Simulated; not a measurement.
Consider Cl···CH$_{3}$NO (SMILES [Cl-].NC=O) (charge −1).

Input file:

```
crystal:
  periodic: [false, false, false]
  atoms:
    - {symbol: Cl, position_ang: [0.028211, 0.348678, -3.128490]}
    - {symbol: N, position_ang: [-0.195756, 0.225679, -0.059167]}
    - {symbol: C, position_ang: [0.208195, -0.361683, 1.065127]}
    - {symbol: O, position_ang: [1.010192, -1.270512, 1.184394]}
    - {symbol: H, position_ang: [0.102670, 0.011015, -1.031088]}
    - {symbol: H, position_ang: [-0.869107, 0.968420, 0.006246]}
    - {symbol: H, position_ang: [-0.284405, 0.078304, 1.962979]}
basis:
  gaussian: {orbitals: "def2-TZVPPD.json"}
total_charge: -1
hamiltonian: {xc: pbe0, dispersion: d4}
output: {orbitals: {seedname: orbitals}}
```

Command:

```sh
dft run in.yaml --threads 4 --pin off --events-out ev --progress --plain --max-ram 9574MiB
```

Geometry: PBE0-D4/def2-TZVPD.

The calculation used an electronic-structure code, RKS PBE0-D4/def2-TZVPPD.

> What will maps of the electron density and electron localisation function show?

Cl1···H5 (2.13 Å): the density falls to about 0.22 e/Å³ on the way; the ELF dips to about 0.20 between them: by its geometry a hydrogen bond between the two molecules, with no shared pair.
C–O (1.22 Å): the density is about 3.3 e/Å³ at the midpoint; the ELF peaks at about 0.85 between the atoms: a multiple bond.
C–N (1.33 Å): ρ is about 2.5 e/Å³ halfway; the ELF peaks at about 0.90 between the atoms (localised, covalent bonding).
N–H (1.00 Å): the density is about 3 e/Å³ at the midpoint; the ELF climbs to about 1 towards the hydrogen, as it does in any bond to H: a covalent bond by its length.

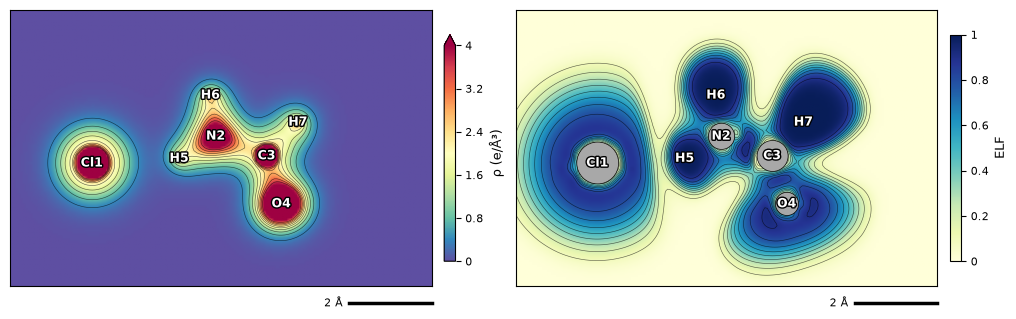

Computed electron density and electron localisation function on the molecular plane, in this order. Grey discs cover the atomic cores in the ELF map. 

Time and hardware: the PBE0-D4/def2-TZVPPD run behind this (7 atoms in its input) took 1.8 s on 4 threads of Arm Neoverse V1. The host was shared, so the time is rough. The program was a development build.
